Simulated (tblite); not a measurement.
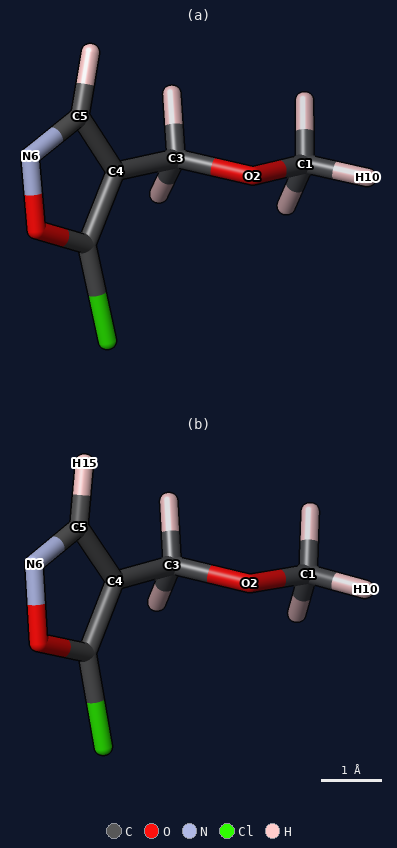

The structure of C$_{5}$H$_{6}$ClNO$_{2}$ before (top) and after (bottom) a relaxation, at one scale.

Style: stick. Shown at a tilt.

Method: tblite, GFN2-xTB geometry optimisation, gas phase. 

Summarise the run.

The largest move after the best rigid fit is that of an H atom, 0.19 Å. Largest moves by element: H 0.19 Å, Cl 0.11 Å, C 0.11 Å, O 0.10 Å, N 0.08 Å. Near-neighbour distances that change, for instance: N–O 1.272 → 1.352 Å, C–Cl 1.765 → 1.686 Å, C–N 1.366 → 1.302 Å, C–H 1.123 → 1.088 Å. Among the angles between lasting bonds that change: N–C–H 128.0° → 120.4°, O–C–Cl 124.4° → 118.5°, N–O–C 114.1° → 108.6°. After 38 geometry steps the energy has fallen by 0.482 eV. The run took 0.85 s on 1 thread of Intel(R) Xeon(R) Processor @ 2.50GHz, on a shared host.
